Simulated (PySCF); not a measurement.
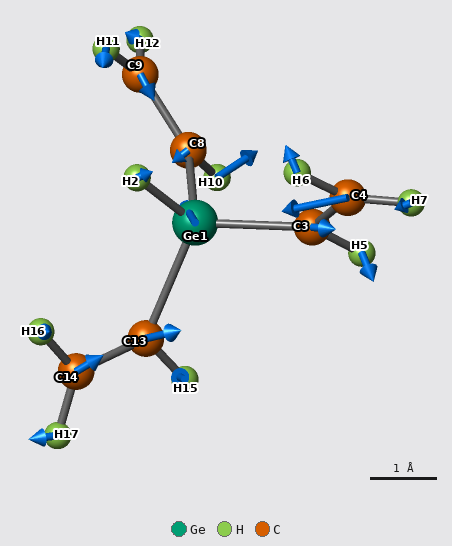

A relaxation of C6H10Ge. The starting structure is drawn; blue arrows show the displacements, 10 times their true length. The two geometries are superimposed by the best rigid fit.

A ball-and-stick model, seen at a tilt.

The start comes from GFN2-xTB. Its atoms were then displaced at random by about 0.03 Å.

These are results of PBE0-D3(BJ)/def2-SVP geometry optimisation, gas phase (PySCF 2.14.0, density-fitted response routines), not measurements. 

Question: What did the optimiser do to the structure, and how much energy did it gain?

Answer: After 8 geometry steps the energy has fallen by 107.9 kJ/mol. The largest move after the best rigid fit is that of C4, 0.12 Å. By element the largest moves are C 0.12 Å, Ge 0.11 Å, H 0.09 Å. Among the contacts that change: C3–C4 1.459 → 1.336 Å, Ge1–C8 2.058 → 1.944 Å, Ge1–C3 1.855 → 1.944 Å, C4–H7 1.013 → 1.096 Å. Bond angles that change, for instance: C3–C4–H6 112.3° → 122.0°, H6–C4–H7 122.5° → 116.0°, H2–Ge1–C3 115.2° → 109.0°. Cost: 5.4 min on 1 thread of Intel(R) Xeon(R) Processor @ 2.50GHz, on a shared host.
